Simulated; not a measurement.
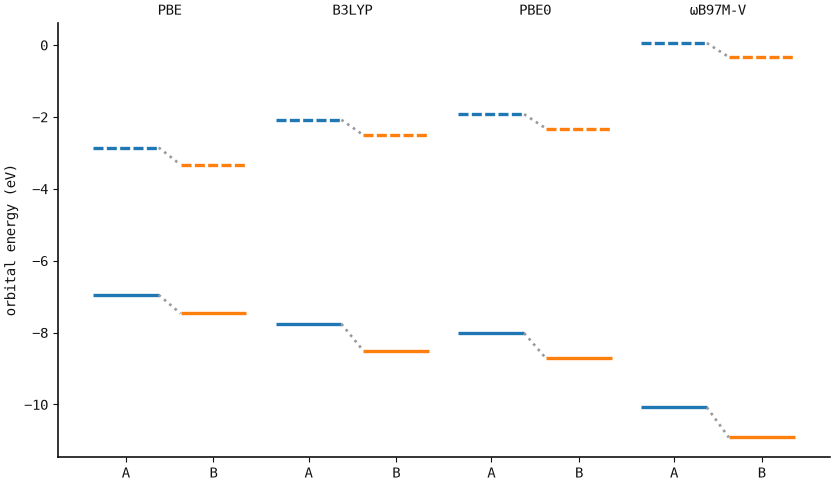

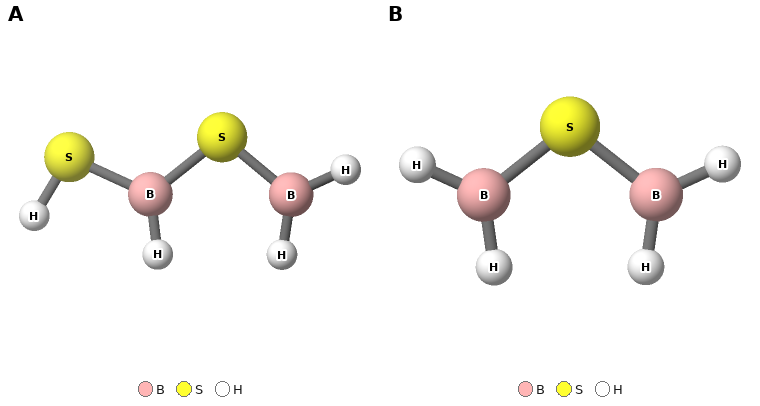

One change: A, B₂H₄S₂ (SMILES BSBS), becomes B, B₂H₄S (SMILES BSB). SH on B is replaced by H. HOMO (solid) and LUMO (dashed) computed in def2-TZVPP at PBE0-D4/def2-TZVP geometries, both minima by their frequencies, gas phase. Empty levels above zero depend strongly on the basis.

> What does the change do to HOMO and LUMO?

PBE: the HOMO falls by 0.52 eV, the LUMO falls by 0.48 eV, and the separation goes from 4.10 to 4.14 eV. B3LYP: the HOMO falls by 0.75 eV, the LUMO falls by 0.42 eV, and the separation goes from 5.68 to 6.00 eV. PBE0: the HOMO falls by 0.71 eV, the LUMO falls by 0.40 eV, and the separation goes from 6.09 to 6.40 eV. ωB97M-V: the HOMO falls by 0.84 eV, the LUMO falls by 0.39 eV, and the separation goes from 10.14 to 10.59 eV.

> Do the functionals agree on the effect?

They agree on the direction for both levels; the HOMO shift lies between −0.84 and −0.52 eV and the LUMO shift between −0.48 and −0.39 eV, while the separations themselves differ by up to 6.4 eV between functionals.

Note: one conformer of each flexible molecule.
